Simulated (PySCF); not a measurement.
```xyz
7
charge 0, multiplicity 1
O    -1.7026   -1.0758   -0.2436
C    -0.5371   -1.0065    0.0513
Si    0.3945    0.6838   -0.0225
H     0.0045   -1.9290    0.3692
H     0.3159    1.1866   -1.4162
H    -0.2908    1.6220    0.9002
H     1.8139    0.5092    0.3822
```

Work out the structure from the coordinates.

It has 7 atoms: 1 carbon, 4 hydrogen, 1 oxygen and 1 silicon (CH₄OSi). The point group is Cs. Coordination: 1 C trigonal planar; 1 Si tetrahedral.

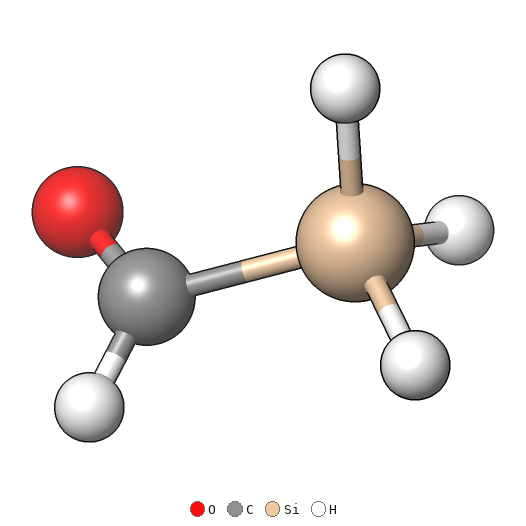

The picture comes from a calculation with PySCF.

The PBE0-D4/def2-TZVPP run behind this (7 atoms in its input) took 9.3 s (wall time) on 2 threads of Intel Xeon Platinum 8488C. The host was shared, so the time is rough.
